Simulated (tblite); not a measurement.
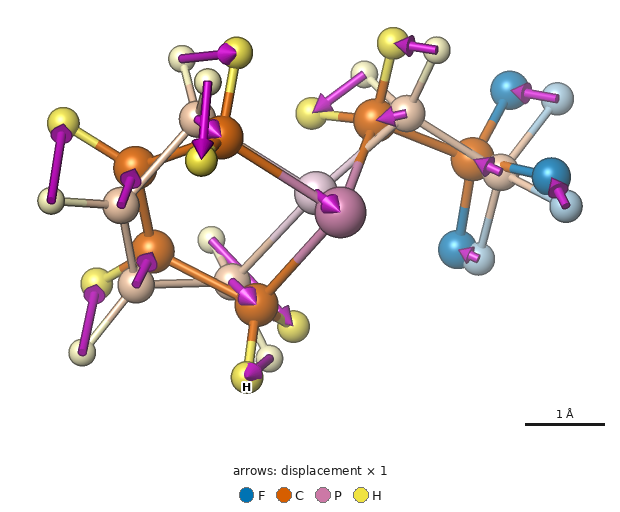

This is a relaxation of C6H8F3P. The starting structure is drawn faded, the final one solid; purple arrows show the displacements, at their true length. The two geometries are superimposed by the best rigid fit.

The picture is a ball-and-stick view, seen at a tilt.

These are results of GFN2-xTB geometry optimisation, gas phase in tblite, not measurements. 

Describe the change and its energy.

Answer. Over 90 geometry steps the energy falls by 21.2 kcal/mol. The largest moves after the best rigid fit, 1.60 Å, are those of H atoms. Largest moves by element: H 1.60 Å, C 0.76 Å, F 0.70 Å, P 0.56 Å. Some distances before and after: C–P 1.839 → 1.884 Å, C–H 1.122 → 1.078 Å, C–F 1.389 → 1.347 Å, C–C 1.287 → 1.321 Å. Among the angles between lasting bonds that change: C–P–C 113.0° → 95.0°, C–P–C 112.0° → 97.7°, H–C–H 115.1° → 107.1°. Among other motions, torsion angles change about C–P by about 60°, C–C by about 45°, C–C by about 40°. Cost: 1.2 s on 1 thread of Arm Neoverse N1, with other jobs on the host.
